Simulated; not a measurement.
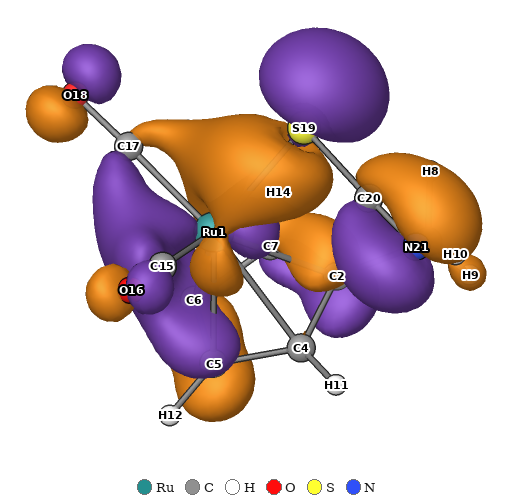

The picture shows: C9H7NO2RuS (Ru(C5H4Me)(CO)2(SCN)). The HOMO−1 at ±0.1 Å⁻³ᐟ² (orange and purple are the two phases), seen from one side.

Geometry: r2SCAN-D4/def2-SVP; core potentials replace the inner electrons of Ru.

Computed with RKS PBE0-D4/def2-TZVP.

```json
{"atom": "Ru", "x (Å)": "0.4947", "y (Å)": "0.6032", "z (Å)": "-0.7565"}
{"atom": "C", "x (Å)": "-0.7317", "y (Å)": "-0.2458", "z (Å)": "1.0439"}
{"atom": "C", "x (Å)": "-1.8471", "y (Å)": "-1.2316", "z (Å)": "0.9961"}
{"atom": "C", "x (Å)": "0.6615", "y (Å)": "-0.5558", "z (Å)": "1.1815"}
{"atom": "C", "x (Å)": "1.3916", "y (Å)": "0.6815", "z (Å)": "1.2687"}
{"atom": "C", "x (Å)": "0.4560", "y (Å)": "1.7520", "z (Å)": "1.1423"}
{"atom": "C", "x (Å)": "-0.8560", "y (Å)": "1.1768", "z (Å)": "0.9899"}
{"atom": "H", "x (Å)": "-2.6713", "y (Å)": "-0.8745", "z (Å)": "0.3635"}
{"atom": "H", "x (Å)": "-2.2368", "y (Å)": "-1.3806", "z (Å)": "2.0173"}
{"atom": "H", "x (Å)": "-1.5037", "y (Å)": "-2.2039", "z (Å)": "0.6164"}
{"atom": "H", "x (Å)": "1.0781", "y (Å)": "-1.5624", "z (Å)": "1.2409"}
{"atom": "H", "x (Å)": "2.4671", "y (Å)": "0.7839", "z (Å)": "1.4174"}
{"atom": "H", "x (Å)": "0.6909", "y (Å)": "2.8162", "z (Å)": "1.1816"}
{"atom": "H", "x (Å)": "-1.7923", "y (Å)": "1.7269", "z (Å)": "0.8915"}
{"atom": "C", "x (Å)": "2.0488", "y (Å)": "0.0894", "z (Å)": "-1.6426"}
{"atom": "O", "x (Å)": "3.0322", "y (Å)": "-0.2273", "z (Å)": "-2.1505"}
{"atom": "C", "x (Å)": "0.2742", "y (Å)": "2.0646", "z (Å)": "-1.8924"}
{"atom": "O", "x (Å)": "0.1408", "y (Å)": "3.0049", "z (Å)": "-2.5462"}
{"atom": "S", "x (Å)": "-0.8133", "y (Å)": "-0.7762", "z (Å)": "-2.2593"}
{"atom": "C", "x (Å)": "-0.3031", "y (Å)": "-2.2887", "z (Å)": "-1.7415"}
{"atom": "N", "x (Å)": "0.0194", "y (Å)": "-3.3525", "z (Å)": "-1.3619"}
```

### What is the character of this orbital?

Its weight (Hirshfeld) is mainly on S19 (about 25 %), Ru1 (about 20 %), N21 (about 15 %), C6 (about 5 %) and C5 (about 5 %). Its energy is −7.45 eV.

Run time: the PBE0-D4/def2-TZVP single point behind this (21 atoms in its input) took 55 s (wall time) on 4 threads of Arm Neoverse V1. The command was `dft run in.yaml --threads 4 --pin off --events-out ev --progress --plain --max-ram 6963MiB`. The host was shared with other jobs. The program was a development build.
